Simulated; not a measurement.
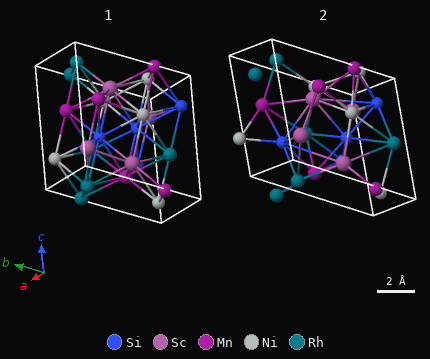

Two geometries of solid ScMnSiNiRh (a generated structure, set up in P1) (coarse preliminary run), drawn at one scale. One is the start of a relaxation, the other its converged end. The picture is a ball-and-stick view of the cell of the calculation, seen from a free direction.

The calculation used DFT PBE, scalar-relativistic, plane waves, PAW. (plane-wave cutoff 420 eV; k-point mesh 2 × 2 × 2; occupations gaussian; smearing width 0.1 eV; mesh shifted by (0.5, 0.5, 0.5); collinear spin; cell and atoms relaxed; force threshold 0.04 eV/Å; at most 50 steps)

### Which one is relaxed?

Structure 2 is the relaxed one. Case: elements placed on the hcp lattice with unlike neighbours. After 18 accepted moves (20 points after the start) the energy has fallen by 247 meV per atom. The largest force component goes from 1.4 to 0.026 eV/Å. Pressure: −8.60 GPa at the start and 0.06 GPa at the end. The line search rejected the trial step at point 15 of the run. At 1 point the geometry stayed and the basis and grid were re-selected for the new cell (energy shift of 0.2 meV per atom at most each time). The largest move relative to the cell is that of a Si atom, 1.33 Å roughly along [1 1 −1]. Largest moves by element: Si 1.33 Å, Ni 1.20 Å, Mn 1.14 Å, Rh 0.97 Å, Sc 0.77 Å. The drawn cell changes as follows: a 6.615 → 6.319 Å (−4.5 %), b 6.615 → 7.040 Å (+6.4 %), c 7.423 → 7.367 Å (−0.8 %), α 76.1° → 69.1°, β 76.1° → 70.7°, γ 85.5° → 79.8°; the volume changes by −5.8 %. Near-neighbour distances that change, for instance: Mn–Rh 2.803 → 4.805 Å, Sc–Si 4.868 → 3.176 Å, Sc–Si 4.852 → 3.202 Å, Ni–Sc 4.484 → 2.873 Å. New bonds form: Mn–Rh (3.91 → 2.79 Å), Ni–Ni (3.91 → 2.46 Å), Ni–Sc (3.96 → 2.75 Å), Ni–Sc (4.48 → 2.87 Å). Bonds break: Mn–Rh (2.80 → 4.81 Å), Rh–Rh (2.75 → 3.70 Å). The space group stays P1 (No. 1). The program noted that the starting moments weren't kept.

Limits of the set-up: the k-point mesh is coarse for a cell with partly filled bands.

Time and hardware: the PBE cell relaxation behind this (20 atoms in its input) took 16 min (wall time) on 4 threads of Arm Neoverse V1, with a peak memory of 1.5 GiB. Launch command: `dft run input.yaml --threads 4 --pin off --max-ram 9216MiB --backend cpu --events-out ev --progress --plain --runs-dir out`. The host was shared with other jobs. The program was a development build.
